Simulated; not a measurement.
Run report: Ga2SbP, Wannier-function calculation

System: Ga2SbP (P3m1, 4 atoms in the cell).
Method: DFT, PBE, plane waves, PAW.

The structure was built on a prototype by a generator; it need not be a known phase. The geometry comes from this level: r2SCAN.

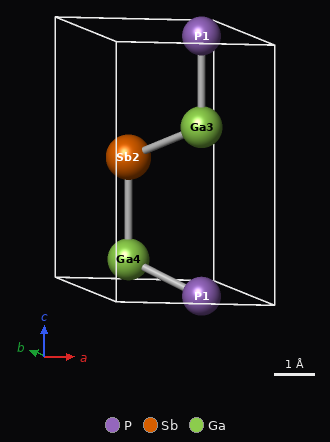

The structure as given in the input (ball-and-stick view of the cell of the calculation, seen slightly off an axis; atoms are numbered from 1 in the order of the input). An atom can appear more than once, as a periodic image.

### The input
```yaml
crystal:
  lattice:
    - [4.0855190732, 0.0, 0.0]
    - [-2.0427595366, 3.538163305, 0.0]
    - [0.0, 0.0, 6.7573349639]
  atoms:
    - { symbol: P, position: [0.6666666667, 0.3333333333, -0.0007748178] }
    - { symbol: Sb, position: [0.3333333333, 0.6666666667, 0.4973796801] }
    - { symbol: Ga, position: [0.6666666667, 0.3333333333, 0.648804118] }
    - { symbol: Ga, position: [0.3333333333, 0.6666666667, 0.1045910196] }
kpoints:
  mp_grid: { grid: [6, 6, 4] }
  band_path:
    path:
      - [[0.0, 0.0, 0.0], [0.5, 8.087758185518e-17, 1.69173552188e-33], [0.3333333333333, 0.3333333333333, 1.908456862806e-33], [0.0, 0.0, 0.0], [1.324892163581e-50, -1.758880387174e-50, 0.5], [0.5, 8.087758185518e-17, 0.5], [0.3333333333333, 0.3333333333333, 0.5], [1.324892163581e-50, -1.758880387174e-50, 0.5]]
      - [[0.5, 8.087758185518e-17, 0.5], [0.5, 8.087758185518e-17, 1.69173552188e-33]]
      - [[0.3333333333333, 0.3333333333333, 0.5], [0.3333333333333, 0.3333333333333, 1.908456862806e-33]]
    npoints: 10
hamiltonian:
  xc: pbe
scf:
  occupations: { method: fermi_dirac, width: 0.02 }
  n_extra_bands: 7
output:
  forces: false
  stress: false
  eigenvalues: true
  wannier:
    kmesh: [6, 6, 4]
    projections: [{ species: P, l: f }]
    minimise: true
    write_hr: true
    conv_tol: 1.0e-08
    max_iter: 1000
    disentanglement: { window: [-18.0, 24.0], frozen_window: [0.0, 9.5] }
```

Machine: 4 threads of Intel Xeon (Sapphire Rapids), 32 GiB of memory available, shared host.

Launch command:
```bash
dft run input.yaml --threads 4 --pin off --max-ram 3686MiB --backend cpu --events-out ev --progress --plain --runs-dir out
```

### The program's output
```
Error: inconsistent input (output.wannier.projections): the file of P doesn't list 4f, and it can't be added: PBE doesn't bind the shell 4f of the free atom, whose level lies at +1.11 eV. Type an atom or ion with it (hamiltonian.pseudopotentials.projection_atoms), take another file or name another shell
```

### Outcome

```csv
quantity,value
outcome,refused by the program
space group (tolerance 0.01 Å),P3m1 (156)
```

Some settings of this run were drawn to be unusual or wrong. The program refused the input: “inconsistent input (output.wannier.projections): the file of P doesn't list 4f, and it can't be added: PBE doesn't bind the shell 4f of the free atom, whose level lies at +1.11 eV. Type an atom or ion with it (hamiltonian.pseudopotentials.projection_atoms), take another file or name another shell”

The run behind this (4 atoms in its input) lasted 0.06 s of wall time on 4 threads of Intel Xeon Platinum 8488C (Sapphire Rapids). The machine was shared, so the time is rough. The program was a development build.
